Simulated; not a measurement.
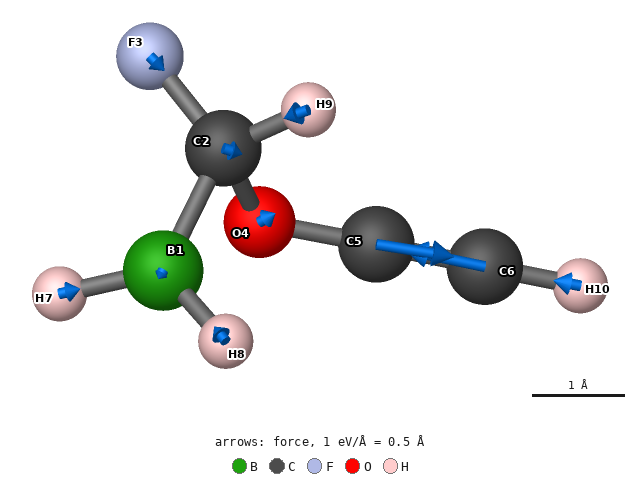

Starting geometry of C$_{3}$H$_{4}$BFO with the computed forces as blue arrows. Style: ball-and-stick. Shown at a tilt.

The start comes from PBE-D4/def2-SVP.

The calculation used an electronic-structure code, RKS PBE0-D4/def2-TZVP.

Input
```yaml
crystal:
  periodic: [false, false, false]
  atoms:
    - {symbol: B, position_ang: [-0.091192, -1.676438, -0.100741]}
    - {symbol: C, position_ang: [-0.708027, -0.489945, 0.725139]}
    - {symbol: F, position_ang: [-2.023507, -0.518609, 1.028756]}
    - {symbol: O, position_ang: [-0.553549, 0.307632, -0.545954]}
    - {symbol: C, position_ang: [0.329132, 1.272942, -0.546690]}
    - {symbol: C, position_ang: [1.146572, 2.180240, -0.578450]}
    - {symbol: H, position_ang: [-0.836123, -2.361319, -0.764548]}
    - {symbol: H, position_ang: [1.112844, -1.797841, -0.124259]}
    - {symbol: H, position_ang: [-0.147933, 0.038638, 1.524090]}
    - {symbol: H, position_ang: [1.854883, 2.993602, -0.614444]}
basis:
  gaussian: {orbitals: def2-TZVP}
hamiltonian: {xc: pbe0, dispersion: d4}
relax: {f_tol: 0.005, max_steps: 150}
```

Command:
```bash
dft run in.yaml --threads 4 --pin off --events-out ev --progress --plain --max-ram 10444MiB
```

**Is this structure relaxed? If not, where do the atoms go?**

It isn't relaxed: the largest force vector, on C6, is 1.82 eV/Å. The final displacements have little in common with the starting forces (cosine between the two patterns 0.11). After 24 accepted moves (27 points after the start) the energy has fallen by 2.02 kcal/mol. Largest force component: 1.3 eV/Å at the start, 0.0048 eV/Å at the end. The line search rejected the trial steps at points 13, 20, 26 of the run, counted from 0. The atom that moves furthest after the best rigid fit is H8 (0.77 Å). Largest moves by element: H 0.77 Å, F 0.47 Å, O 0.43 Å, C 0.35 Å, B 0.33 Å. Some distances before and after: C2–O4 1.509 → 1.430 Å, C5–C6 1.222 → 1.197 Å, B1–H7 1.210 → 1.190 Å, C6–H10 1.079 → 1.063 Å. Bond angles that change, for instance: B1–C2–O4 85.2° → 100.9°, B1–C2–H9 122.7° → 117.2°, B1–C2–F3 119.0° → 113.8°. Among other motions, groups turn about C2–O4 by about 35°.

Run time: the PBE0-D4/def2-TZVP relaxation behind this (10 atoms in its input) needed 85 s (wall time) on 4 threads of Arm Neoverse V1. The host was shared, and the program was a development build.
